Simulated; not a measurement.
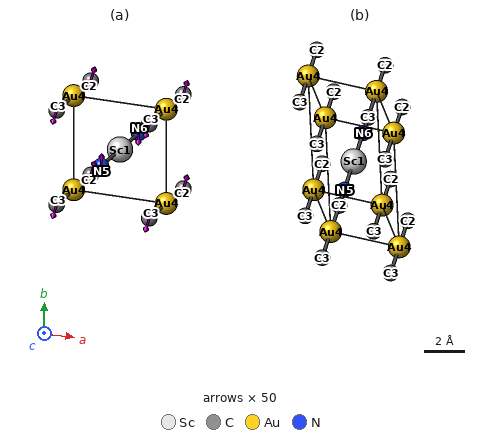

The structure of solid ScAuC2N2 (a generated structure, set up in P-1) (coarse preliminary run) before (left) and after (right) a relaxation, at one scale. The purple arrows give the displacements (the part carried along by the change of the cell is left out), 50 times their true length.

Style: ball-and-stick. Shown: the cell of the calculation, along the c axis.

The calculation used DFT PBE, scalar-relativistic, plane waves, PAW. (plane-wave cutoff 420 eV; k-point mesh 4 × 4 × 4; occupations gaussian; smearing width 0.1 eV; no spin polarisation; cell and atoms relaxed; force threshold 0.04 eV/Å; at most 70 steps)

**Describe what moved and what it gained.**

The largest moves relative to the cell, 0.021 Å, are those of C2 and C3. C3 goes along [−1 −1 1]. Largest moves by element: C 0.021 Å, N 0.018 Å. Au and Sc stay in place. The volume changes by −37.8 %, with a 4.747 → 3.524 Å (−25.8 %), b 4.784 → 6.065 Å (+26.8 %), c 6.964 → 6.079 Å (−12.7 %), α 99.0° → 129.9°, β 98.3° → 74.3°, γ 96.9° → 105.7°. Near-neighbour distances that change, for instance: C2–Au4 1.917 → 1.954 Å, C2–N5 1.170 → 1.176 Å. The space group, which depends on the tolerance, stays P-1 (No. 2). After 22 accepted moves (26 points after the start) the energy has fallen by 382 meV per atom. The largest force component goes from 1.1 to 0.0021 eV/Å. Pressure: 0.81 GPa at the start and 0.06 GPa at the end. The line search rejected the trial step at point 7 of the run, counted from 0. At 3 points the geometry stayed and the basis and grid were re-selected for the new cell (energy shift of 24.5 meV per atom at most each time). The run took 2.8 min on 1 thread of AMD EPYC 7R13 Processor (Zen 3), on a shared host, peak memory 0.54 GiB.
